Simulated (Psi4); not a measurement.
## Run report: PH$_{3}$F (charge +1), excited-state calculation

The run: excited-state calculation of PH$_{3}$F, charge +1, SMILES F[PH3+]. Method and program: TDDFT (wB97X-D)/def2-TZVP, RKS (Psi4 1.11).

The geometry was optimised with wB97X-D/def2-TZVP.

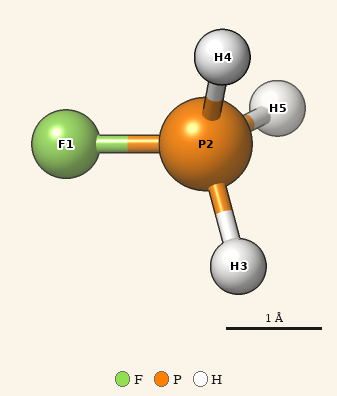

Fig. 1: The input geometry (ball-and-stick view, seen at a tilt; atoms are numbered from 1 in the order of the input). Bond lengths as drawn: F–P 1.52 Å and H–P 1.40 Å.

### Key numbers

```json
{"quantity": "outcome", "value": "converged"}
{"quantity": "total energy", "value": "−442.735478 hartree"}
{"quantity": "dispersion energy", "value": "−0.000941 hartree"}
{"quantity": "basis functions", "value": "86"}
{"quantity": "HOMO", "value": "−20.59 eV"}
{"quantity": "LUMO", "value": "−5.81 eV"}
{"quantity": "lowest excitation", "value": "9.00 eV"}
{"quantity": "hardware", "value": "1 thread of Intel Xeon @ 2.50GHz (Skylake/Cascade Lake), 128 GiB of memory available, shared host"}
{"quantity": "wall time", "value": "28 s"}
{"quantity": "peak memory", "value": "0.49 GiB"}
```

### Input (run.py)
```python
import psi4

psi4.set_memory('1600 MB')
psi4.set_num_threads(1)
psi4.core.set_output_file('output.dat', False)

mol = psi4.geometry("""
1 1
F     -1.349970     0.247328     0.337018
P      0.102409    -0.018578    -0.025522
H      0.153367    -0.442059    -1.355932
H      0.594161    -1.011753     0.824932
H      0.823051     1.166862     0.139016
""")

options = {'basis': 'def2-TZVP', 'save_jk': True}
psi4.set_options(options)

from psi4.driver.procrouting.response.scf_response import tdscf_excitations
E, wfn = psi4.energy("wb97x-d", return_wfn=True)
states = tdscf_excitations(wfn, states=6, tda=False)
for k, s in enumerate(states, 1):
    print(f"root {k}: {s['EXCITATION ENERGY'] * 27.211386:.4f} eV  f = {s['OSCILLATOR STRENGTH (LEN)']:.4f}  {s['SYMMETRY']}")
print(f'total energy {E:.8f} hartree = {E * 27.211386:.5f} eV')
```

Launched with:
```bash
python run.py
```

### Log
```
=> Loading Basis Set <=

    Name: DEF2-TZVP
    Role: ORBITAL
    Keyword: BASIS

   => WB97X-D: Empirical Dispersion <=

    Chai and Head-Gordon Dispersion Correction

        s6 =       1.000000

         ---------------------------------------------------------
                                   SCF
                              RKS Reference
                        1 Threads,   1525 MiB Core
         ---------------------------------------------------------

  ==> Geometry <==

    Molecular point group: c1
    Full point group: C1

    Geometry (in Angstrom), charge = 1, multiplicity = 1:

       Center              X                  Y                   Z               Mass
    ------------   -----------------  -----------------  -----------------  -----------------
         F           -0.955741089996     0.174978442652     0.238571407591    18.998403162730
         P            0.496637910004    -0.090927557348    -0.123968592409    30.973761998420
         H            0.547595910004    -0.514408557348    -1.454378592409     1.007825032230
         H            0.988389910004    -1.084102557348     0.726485407591     1.007825032230
         H            1.217279910004     1.094512442652     0.040569407591     1.007825032230

  Running in c1 symmetry.

  Rotational constants: A =      3.17271  B =      0.51342  C =      0.51336 [cm^-1]
  Rotational constants: A =  95115.34994  B =  15391.80565  C =  15390.22718 [MHz]
  Nuclear repulsion =   70.760167459051630

  Charge       = 1
  Multiplicity = 1
  Electrons    = 26
  Nalpha       = 13
  Nbeta        = 13

  ==> Algorithm <==

  SCF Algorithm Type is DF.
  DIIS enabled.
  MOM disabled.
  Fractional occupation disabled.
  Guess Type is SAD.
  Energy threshold   = 1.00e-06
  Density threshold  = 1.00e-06
  Integral threshold = 1.00e-12

  ==> Primary Basis <==

  Basis Set: DEF2-TZVP
    Blend: DEF2-TZVP
    Number of shells: 36
    Number of basis functions: 86
    Number of Cartesian functions: 96
    Spherical Harmonics?: true
    Max angular momentum: 3

  ==> DFT Potential <==

   => LibXC <=

    Version 7.1.2

   => Composite Functional: WB97X-D <=

    wB97X-D Hyb-GGA Exchange-Correlation Functional

    Deriv               =              1
    GGA                 =           TRUE
    Meta                =          FALSE

    Exchange Hybrid     =           TRUE
    MP2 Hybrid          =          FALSE

   => Exchange-Correlation Functionals <=

    1.0000   wB97X-D range-separated functional

   => Exact (HF) Exchange <=

    0.7780            HF,LR [omega = 0.2000]
    0.2220               HF

   => LibXC Density Thresholds  <==

    XC_HYB_GGA_XC_WB97X_D:  1.00E-14

   => Molecular Quadrature <=

    Radial Scheme          =       TREUTLER
    Pruning Scheme         =           NONE
    Nuclear Scheme         =       TREUTLER

    Blocking Scheme        =         OCTREE
    BS radius alpha        =              1
    Pruning alpha          =              1
    Radial Points          =             75
    Spherical Points       =            302
    Total Points           =         109287
    Total Blocks           =            880
    Max Points             =            256
    Max Functions          =             86
    Weights Tolerance      =       1.00E-15

   => Loading Basis Set <=

    Name: (DEF2-TZVP AUX)
    Role: JKFIT
    Keyword: DF_BASIS_SCF

  ==> Integral Setup <==

  DFHelper Memory: AOs need 0.045 GiB; user supplied 0.895 GiB.
  SCF_SUBTYPE=INCORE selected. In-core MEM_DF algorithm will be used.
  Using in-core AOs.

  ==> MemDFJK: Density-Fitted J/K Matrices <==

    J tasked:                   Yes
    K tasked:                   Yes
    wK tasked:                  Yes
    Omega:                2.000E-01
    Memory [MiB]:               916
    Algorithm:                 Core
    Schwarz Cutoff:           1E-12
    Mask sparsity (%):       0.1622
    Fitting Condition:        1E-10

   => Auxiliary Basis Set <=

  Basis Set: (DEF2-TZVP AUX)
    Blend: DEF2-UNIVERSAL-JKFIT
    Number of shells: 81
    Number of basis functions: 259
    Number of Cartesian functions: 308
    Spherical Harmonics?: true
    Max angular momentum: 4

  Cached 100.0% of DFT collocation blocks in 0.222 [GiB].

  Minimum eigenvalue in the overlap matrix is 3.9876595680E-03.
  Reciprocal condition number of the overlap matrix is 8.0643997091E-04.
    Using symmetric orthogonalization.

  ==> Pre-Iterations <==

  SCF Guess: Superposition of Atomic Densities via on-the-fly atomic UHF (no occupation information).

   -------------------------
    Irrep   Nso     Nmo
   -------------------------
     A         86      86
   -------------------------
    Total      86      86
   -------------------------

  ==> Iterations <==

                           Total Energy        Delta E     RMS |[F,P]|

   @DF-RKS iter SAD:  -442.86954731160984   -4.42870e+02   0.00000e+00
   @DF-RKS iter   1:  -442.68815153717611    1.81396e-01   4.35409e-03 DIIS/ADIIS
   @DF-RKS iter   2:  -442.70081368304972   -1.26621e-02   4.10868e-03 DIIS/ADIIS
   @DF-RKS iter   3:  -442.73399749568233   -3.31838e-02   8.68622e-04 DIIS/ADIIS
   @DF-RKS iter   4:  -442.73542207795305   -1.42458e-03   7.80074e-05 DIIS
   @DF-RKS iter   5:  -442.73547725880803   -5.51809e-05   1.10717e-05 DIIS
   @DF-RKS iter   6:  -442.73547840435026   -1.14554e-06   3.57644e-06 DIIS
   @DF-RKS iter   7:  -442.73547846570847   -6.13582e-08   6.58522e-07 DIIS
  Energy and wave function converged.

  ==> Post-Iterations <==

   Electrons on quadrature grid:
      Ntotal   =   25.9999961989 ; deviation = -3.801e-06

    Orbital Energies [Eh]
    ---------------------

    Doubly Occupied:

       1A    -77.603290     2A    -25.111110     3A     -7.043740
       4A     -5.193039     5A     -5.188326     6A     -5.188321
       7A     -1.620548     8A     -1.062153     9A     -0.881454
      10A     -0.864345    11A     -0.864297    12A     -0.756644
      13A     -0.756625

    Virtual:

      14A     -0.213520    15A     -0.137725    16A     -0.137639
      17A     -0.129990    18A      0.026052    19A      0.026090
      20A      0.087597    21A      0.088583    22A      0.088660
      23A      0.120118    24A      0.185617    25A      0.185677
      26A      0.302841    27A      0.365823    28A      0.412121
      29A      0.412164    30A      0.520012    31A      0.520080
      32A      0.536162    33A      0.770030    34A      0.862138
      35A      0.917372    36A      0.917511    37A      0.951207
      38A      0.951537    39A      0.985723    40A      1.059917
      41A      1.060006    42A      1.136133    43A      1.236914
      44A      1.236940    45A      1.306876    46A      1.412635
      47A      1.412695    48A      1.641137    49A      1.680966
      50A      1.681449    51A      1.729122    52A      1.729496
      53A      1.922189    54A      1.943849    55A      1.987900
      56A      1.988424    57A      2.213584    58A      2.214387
      59A      2.329526    60A      2.398810    61A      2.464112
      62A      2.468613    63A      2.468760    64A      2.653741
      65A      2.654092    66A      3.150872    67A      3.150963
      68A      3.554229    69A      3.917949    70A      6.542666
      71A      6.664534    72A      6.667135    73A      6.669539
      74A      6.669572    75A      6.684868    76A      6.684926
      77A      7.122467    78A      7.122587    79A      7.653499
      80A      8.108241    81A      8.108319    82A      8.414090
      83A      8.414098    84A      8.656247    85A     14.824271
      86A     56.649233

    Final Occupation by Irrep:
              A
    DOCC [    13 ]
    NA   [    13 ]
    NB   [    13 ]

  @DF-RKS Final Energy:  -442.73547846570847

   => Energetics <=

    Nuclear Repulsion Energy =             70.7601674590516296
    One-Electron Energy =                -745.6308171450336886
    Two-Electron Energy =                 257.0520027998192063
    DFT Exchange-Correlation Energy =     -24.9158906382958207
    Empirical Dispersion Energy =          -0.0009409412498530
    VV10 Nonlocal Energy =                  0.0000000000000000
    Total Energy =                       -442.7354784657084679

Computation Completed

Properties will be evaluated at   0.000000,   0.000000,   0.000000 [a0]

Properties computed using the SCF density matrix

 Multipole Moments:

 ------------------------------------------------------------------------------------
     Multipole            Electronic (a.u.)      Nuclear  (a.u.)        Total (a.u.)
 ------------------------------------------------------------------------------------

 L = 1.  Multiply by 2.5417464519 to convert [e a0] to [Debye]
 Dipole X            :         -1.6190473            3.0257625            1.4067152
 Dipole Y            :          0.2963241           -0.5538902           -0.2575661
 Dipole Z            :          0.4043443           -0.7553424           -0.3509981
 Magnitude           :                                                    1.4725446

 ------------------------------------------------------------------------------------

	total time  =          6 seconds =       0.10 minutes

******************************************************************************************
**********                               WARNING                                **********
**********       The names of excited state variables changed between 1.5       **********
**********     and 1.6. For a quick solution, remove the symmetry specifier     **********
**********   from the variable name. For full details, see 'Notes on Psivars'   **********
**********                        in the documentation.                         **********
******************************************************************************************

         ---------------------------------------------------------
                         TDSCF excitation energies
         ---------------------------------------------------------

  ==> Options <==

     Residual threshold  : 1.0000e-04
     Initial guess       : denominators
     Reference           : RHF
     Solver type         : RPA (Hamiltonian)

  ==> Requested Excitations <==

      6 singlet states with A symmetry

  ==> Seeking the lowest 6 singlet states with A symmetry

                        Generalized Hamiltonian Solver

  ==> Options <==

    Max number of iterations        = 60
    Eigenvector tolerance           = 1.0000e-04
    Max number of expansion vectors = 1200

  => Iterations <=
                              Max[D[value]]     Max[|R|]   # vectors
  HamiltonianSolver iter   1:   4.46595e-01  1.97347e-01     24
  HamiltonianSolver iter   2:   7.89214e-03  6.74558e-02     36
  HamiltonianSolver iter   3:   4.70700e-04  1.68517e-02     48
  HamiltonianSolver iter   4:   4.08179e-05  4.05526e-03     60
  HamiltonianSolver iter   5:   2.17765e-06  9.99906e-04     72
  HamiltonianSolver iter   6:   8.86388e-08  2.05896e-04     78
  HamiltonianSolver iter   7:   2.71859e-09  7.50751e-05     80      Converged

******************************************************************************************
**********                               WARNING                                **********
**********  Length-gauge rotatory strengths are **NOT** gauge-origin invariant  **********
******************************************************************************************

                                    Excitation Energy         Total Energy        Oscillator Strength             Rotatory Strength
     #   Sym: GS->ES (Trans)        au              eV              au          au (length)    au (velocity)    au (length)    au (velocity)
    ---- -------------------- --------------- --------------- --------------- --------------- --------------- --------------- ---------------
     1        A->A (1 A)       0.33089         9.00410        -442.40458       0.0009          0.0007         -0.0001         -0.0001
     2        A->A (1 A)       0.33094         9.00546        -442.40453       0.0009          0.0007          0.0002          0.0002
     3        A->A (1 A)       0.40790         11.09941       -442.32758       0.0000          0.0000         -0.0001         -0.0001
     4        A->A (1 A)       0.42816         11.65078       -442.30732       0.0036          0.0040          0.0000          0.0000
     5        A->A (1 A)       0.42822         11.65256       -442.30725       0.0037          0.0042         -0.0000         -0.0000
     6        A->A (1 A)       0.43819         11.92374       -442.29729       0.0316          0.0325          0.0000          0.0000

Contributing excitations and de-excitations
Only contributions with abs(coeff) > 1.00e-01 will be printed:

Excited State    1 (1 A):   0.33089 au   137.70 nm f = 0.0009
  Sums of squares: Xssq =  1.000633e+00; Yssq =  6.326992e-04; Xssq - Yssq =  1.000000e+00
     12a  ->  14a    -0.102047 ( 1.041%)
     13a  ->  14a     0.990278 (98.065%)

Excited State    2 (1 A):   0.33094 au   137.68 nm f = 0.0009
  Sums of squares: Xssq =  1.000635e+00; Yssq =  6.354992e-04; Xssq - Yssq =  1.000000e+00
     12a  ->  14a    -0.990260 (98.061%)
     13a  ->  14a    -0.102024 ( 1.041%)

Excited State    3 (1 A):   0.40790 au   111.70 nm f = 0.0000
  Sums of squares: Xssq =  1.000110e+00; Yssq =  1.104334e-04; Xssq - Yssq =  1.000000e+00
     12a  ->  15a     0.685773 (47.028%)
     12a  ->  16a     0.159673 ( 2.550%)
     13a  ->  15a     0.161547 ( 2.610%)
     13a  ->  16a    -0.685305 (46.964%)

Excited State    4 (1 A):   0.42816 au   106.42 nm f = 0.0036
  Sums of squares: Xssq =  1.000944e+00; Yssq =  9.442535e-04; Xssq - Yssq =  1.000000e+00
     11a  ->  14a    -0.499625 (24.963%)
     12a  ->  15a    -0.248069 ( 6.154%)
     12a  ->  16a     0.475628 (22.622%)
     13a  ->  15a    -0.480843 (23.121%)
     13a  ->  16a    -0.252747 ( 6.388%)
     13a  ->  17a     0.379679 (14.416%)

Excited State    5 (1 A):   0.42822 au   106.40 nm f = 0.0037
  Sums of squares: Xssq =  1.000947e+00; Yssq =  9.474580e-04; Xssq - Yssq =  1.000000e+00
     10a  ->  14a     0.499576 (24.958%)
     12a  ->  15a     0.477841 (22.833%)
     12a  ->  16a     0.246209 ( 6.062%)
     12a  ->  17a     0.384234 (14.764%)
     13a  ->  15a    -0.252606 ( 6.381%)
     13a  ->  16a     0.475803 (22.639%)

Excited State    6 (1 A):   0.43819 au   103.98 nm f = 0.0316
  Sums of squares: Xssq =  1.002137e+00; Yssq =  2.137379e-03; Xssq - Yssq =  1.000000e+00
      9a  ->  14a    -0.247889 ( 6.145%)
      9a  ->  17a    -0.106509 ( 1.134%)
     12a  ->  15a    -0.153135 ( 2.345%)
     12a  ->  16a     0.660523 (43.629%)
     13a  ->  15a     0.656548 (43.106%)
     13a  ->  16a     0.155424 ( 2.416%)

******************************************************************************************
**********                               WARNING                                **********
**********       The names of excited state variables changed between 1.5       **********
**********     and 1.6. For a quick solution, remove the symmetry specifier     **********
**********   from the variable name. For full details, see 'Notes on Psivars'   **********
**********                        in the documentation.                         **********
******************************************************************************************
```

### Standard output
```
Memory set to   1.490 GiB by Python driver.
  Threads set to 1 by Python driver.
root 1: 9.0041 eV  f = 0.0009  A
root 2: 9.0055 eV  f = 0.0009  A
root 3: 11.0994 eV  f = 0.0000  A
root 4: 11.6508 eV  f = 0.0036  A
root 5: 11.6526 eV  f = 0.0037  A
root 6: 11.9237 eV  f = 0.0316  A
total energy -442.73547847 hartree = -12047.44600 eV
```

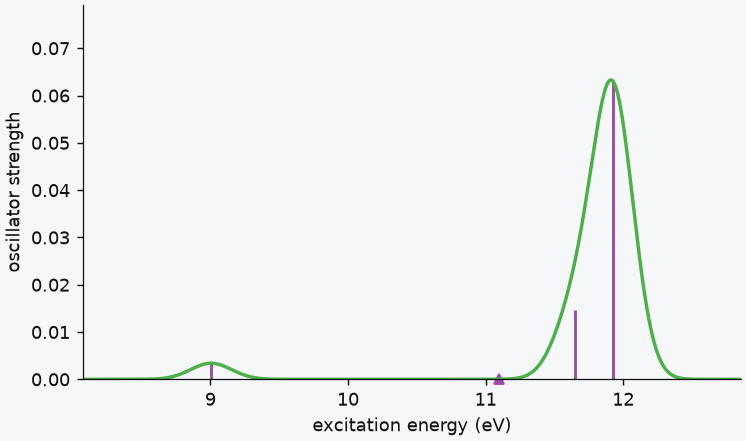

Fig. 2: Computed excitations as sticks (degenerate states added up, dark ones marked on the axis), with a Gaussian envelope of 0.35 eV full width at half maximum, scaled to the tallest. Of the 12 states the lowest lies at 9.00 eV (f = 0.001); the strongest line is at 11.92 eV, or 104 nm (f = 0.063, summed over 2 states that lie within 0.004 eV).

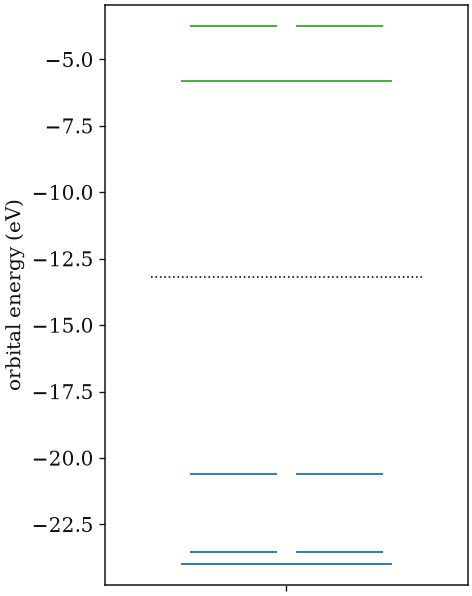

Fig. 3: Orbital energies near the frontier; the dotted line parts filled from empty levels, and levels within 0.02 eV of each other stand side by side. Highest filled −20.59 eV, lowest empty −5.81 eV, 14.78 eV apart.
